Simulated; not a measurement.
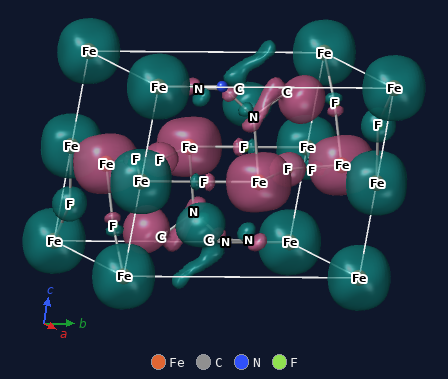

Figure. Fe2C2N3F5. Isosurfaces of the spin density (up minus down) at +0.08 (teal) and −0.08 e/Å³ (pink), seen slightly off an axis. Sticks mark near contacts.

Space group Imma (the run itself found P-1); not relaxed (largest force 1.0 eV/Å); the SCF solution may not be the lowest one; the program warned that another magnetic order may lie lower; spin-polarised.

Method: DFT, PBE, plane-wave PAW, default files, scalar-relativistic.

```cif
data_structure
_symmetry_space_group_name_H-M 'P 1'
_symmetry_Int_Tables_number 1
_cell_length_a 7.4912
_cell_length_b 7.5746
_cell_length_c 7.5746
_cell_angle_alpha 74.392
_cell_angle_beta 60.363
_cell_angle_gamma 60.363
_cell_volume 324.53
loop_
_atom_site_label
_atom_site_type_symbol
_atom_site_fract_x
_atom_site_fract_y
_atom_site_fract_z
_atom_site_occupancy
Fe1 Fe 0.00000 0.00000 0.00000 1
Fe2 Fe 0.00000 0.50000 0.50000 1
Fe3 Fe 0.00000 0.00000 0.50000 1
Fe4 Fe 0.50000 0.00000 0.50000 1
C1 C 0.28343 0.57581 0.85734 1
C2 C 0.28343 0.35734 0.07581 1
C3 C 0.71657 0.64266 0.92419 1
C4 C 0.71657 0.42419 0.14266 1
N1 N 0.14678 0.68192 0.02452 1
N2 N 0.14678 0.52452 0.18192 1
N3 N 0.85322 0.47548 0.81808 1
N4 N 0.85322 0.31808 0.97548 1
N5 N 0.37419 0.37581 0.87581 1
N6 N 0.62581 0.62419 0.12419 1
F1 F 0.31183 0.93817 0.43817 1
F2 F 0.68817 0.06183 0.56183 1
F3 F 0.92400 0.98612 0.79004 1
F4 F 0.29983 0.29004 0.48612 1
F5 F 0.07600 0.70996 0.51388 1
F6 F 0.70017 0.01388 0.20996 1
F7 F 0.07600 0.01388 0.20996 1
F8 F 0.70017 0.70996 0.51388 1
F9 F 0.92400 0.29004 0.48612 1
F10 F 0.29983 0.98612 0.79004 1
```

Describe the spin distribution.

Answer. The largest spin moments sit on Fe: +3.8 μB (×2) and −3.8 μB (×2) in one cell of 24 atoms, with smaller moments on other sites: C (±0.24 μB) and F (±0.19 μB): antiferromagnetic in this solution, which needn't be the ground state, with some nearest magnetic neighbours parallel and some opposed. The cell of the calculation (24 atoms) carries 0.0 μB of net spin moment.

Run time: the run behind this (24 atoms in its input) took 8.2 min on 2 threads of Intel Xeon at 2.5 GHz (Skylake/Cascade Lake), with a peak memory of 2.2 GiB. Command: `dft run input.yaml --threads 2 --pin off --max-ram 5120MiB --backend cpu --events-out ev --progress --plain --runs-dir out`. The host was shared with other jobs. The program was a development build.
